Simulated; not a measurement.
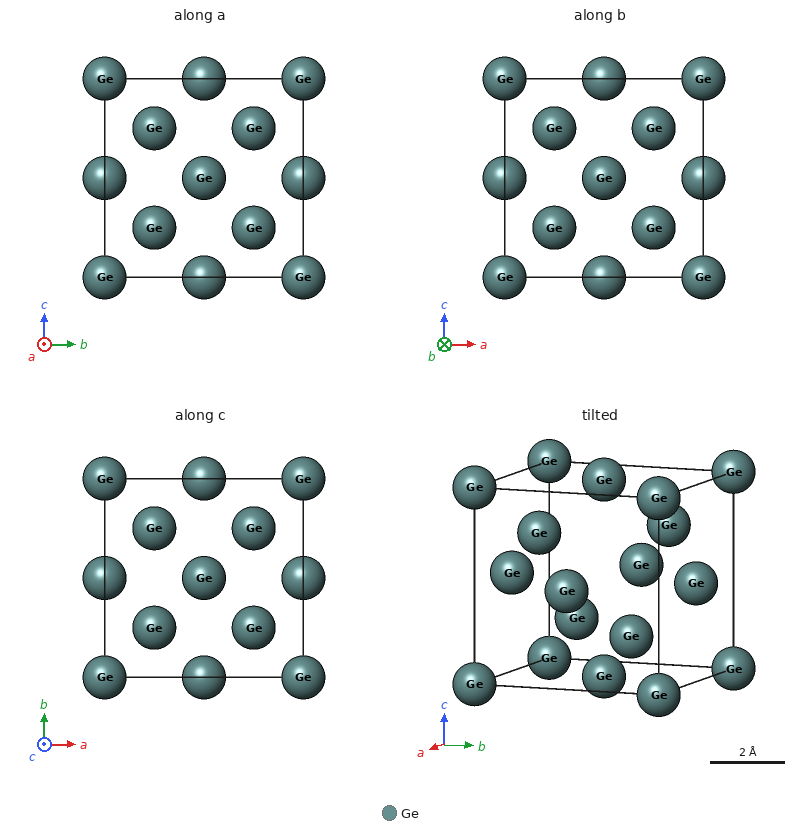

The image is a spheres-only drawing of a crystal, viewed along the a axis, along the b axis, along the c axis and slightly off an axis. Atoms at the boundary of the conventional unit cell (the box) are drawn once for each face, edge or corner they touch.

Lattice parameters: a = 5.447 Å, b = 5.447 Å, c = 5.447 Å, α = 90.00°, β = 90.00°, γ = 90.00°. Put a along x and b in the xy plane.

**Write down what is shown as a POSCAR file.**

```
Ge
1.0
     5.447    0.000    0.000
     0.000    5.447    0.000
     0.000    0.000    5.447
Ge
8
Direct
  0.0000 0.0000 0.0000
  0.2500 0.7500 0.7500
  0.0000 0.5000 0.5000
  0.2500 0.2500 0.2500
  0.5000 0.0000 0.5000
  0.7500 0.7500 0.2500
  0.5000 0.5000 0.0000
  0.7500 0.2500 0.7500
```

The starting point was a structure type filled with this element by a generator (whether the element takes this form wasn't checked). The cell was then strained or its atoms displaced on purpose. It was run through an electronic-structure code as a DFT input.

The run behind this (2 atoms in its input) took 26 s of wall time on 2 threads of AMD EPYC 7R13 (Zen 3), with a peak memory of 1 GiB. The host was shared, so the time is rough. The program was a development build.
